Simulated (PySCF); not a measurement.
**C5H13FOSi2 (SMILES OC[C@H]([SiH3])[SiH2]/C=C\CF): density, localisation and related maps**

```csv
atom,x (Å),y (Å),z (Å)
O,-3.2184,0.7783,-1.2652
C,-1.9665,0.1314,-1.3498
C,-1.5498,-0.4492,-0.0047
Si,-2.0520,0.8253,1.3343
Si,0.2705,-0.9920,0.0009
C,1.3597,0.5419,-0.0452
C,2.6817,0.5530,0.0518
C,3.5264,-0.6658,0.2228
F,4.7858,-0.4607,-0.2915
H,-3.8824,0.1249,-1.0199
H,-1.2687,0.9105,-1.6655
H,-1.9854,-0.6413,-2.1320
H,-2.1471,-1.3521,0.1671
H,-3.4907,0.7477,1.6027
H,-1.3386,0.4874,2.5711
H,-1.6868,2.1715,0.9031
H,0.5335,-1.7897,1.2068
H,0.5365,-1.8400,-1.1749
H,0.8620,1.4990,-0.1369
H,3.2504,1.4753,0.0252
H,3.6654,-0.9006,1.2869
H,3.1040,-1.5362,-0.2881
```

Geometry: GFN2-xTB.

All numbers below come from PBE0/pcSseg-1, SCF density, gas phase, non-relativistic in PySCF.

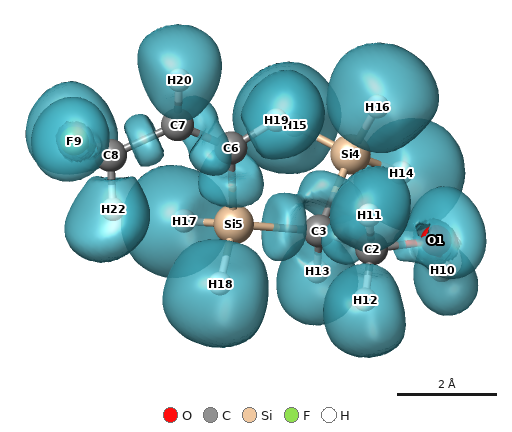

Figure 1. Isosurface of the ELF at 0.75 (cyan), seen at a tilt. Only the valence region is drawn (cores and ρ < 0.01 e/Å³ removed).

Q: What do the ELF domains correspond to?

A: At this value the surface marks out three regions between bonded C–C atoms (shared pairs), one region between bonded C–Si atoms (shared pairs), twelve regions around hydrogen nuclei, one region on C in which the atom's valence shell and bonds are merged, one region on F in which the atom's valence shell and bonds are merged and one joined region spread over several atoms (H, O), in which their bonds and any lone pairs are merged. Profiles from the grid: C–C (1.33 Å): the ELF peaks at about 0.90 between the atoms: a multiple bond. C–F (1.38 Å): the ELF peaks at about 0.85 between the atoms; a polar covalent bond.

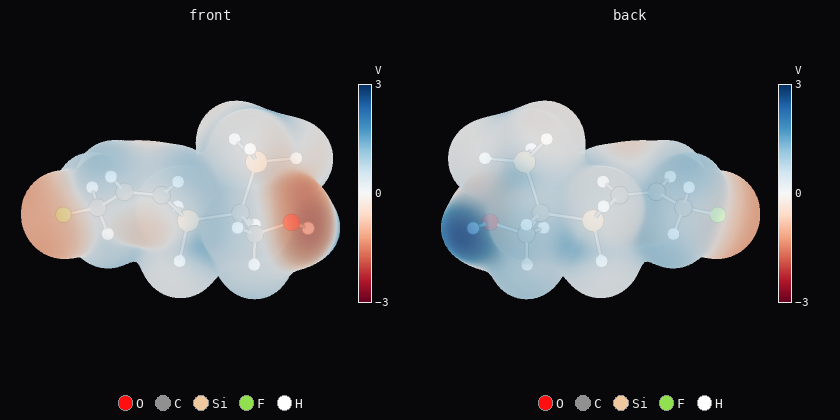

Figure 2. The electrostatic potential painted on the density surface at 0.002 e/bohr³, seen from the front and from behind; the colour scale runs from red (negative) to blue (positive).

Q: Describe the electrostatic potential map.

A: The most negative region (about −1.5 V) lies over O1, the most positive (about +2.4 V) over H10. O1 is a likely acceptor of a hydrogen bond.

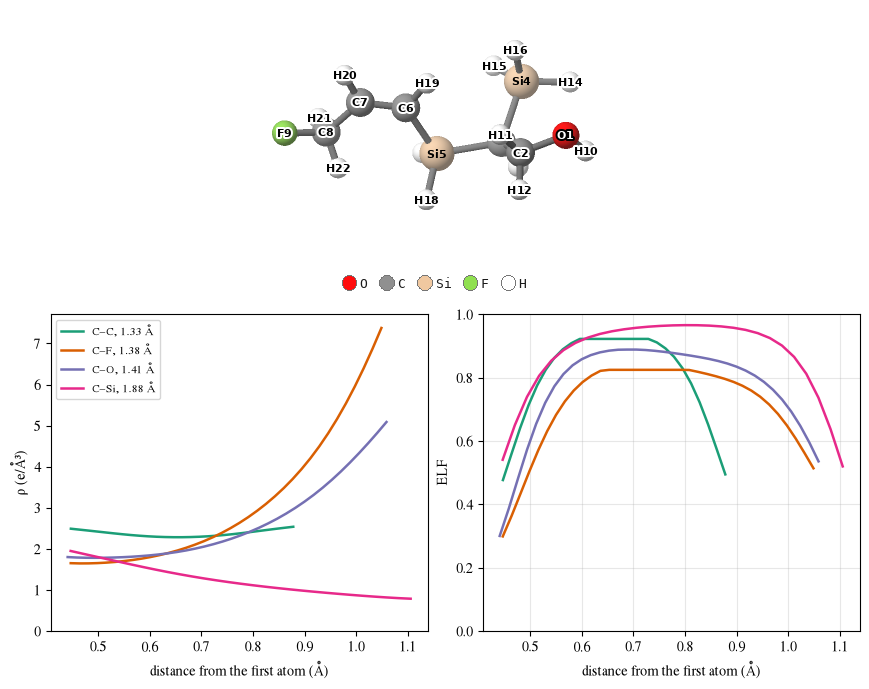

Figure 3. Total electron density and ELF along straight lines between neighbouring atoms. The curves leave out the atomic cores. The structure is drawn too.

Q: Compare the contacts.

A: C–C (1.33 Å): ρ is about 2.3 e/Å³ halfway; the ELF peaks at about 0.90 between the atoms; a multiple bond.
C–F (1.38 Å): ρ at the midpoint is about 2.1 e/Å³, with its minimum of 1.6 e/Å³ about 0.5 Å from C; the ELF peaks at about 0.85 between the atoms (a shared but strongly polarised pair).
C–O (1.41 Å): ρ is about 2.1 e/Å³ halfway, with its minimum of 1.8 e/Å³ about 0.5 Å from C; the ELF peaks at about 0.90 between the atoms: a polar covalent bond.
C–Si (1.88 Å): the density is about 0.93 e/Å³ at the midpoint; the ELF peaks at about 0.95 between the atoms (a covalent bond).

The PBE0/pcSseg-1 NMR shielding run behind this (22 atoms in its input) took 2 min of wall time on one thread of Arm Neoverse N1, with a peak memory of 1 GiB. The host was shared with other jobs, which can slow a run.
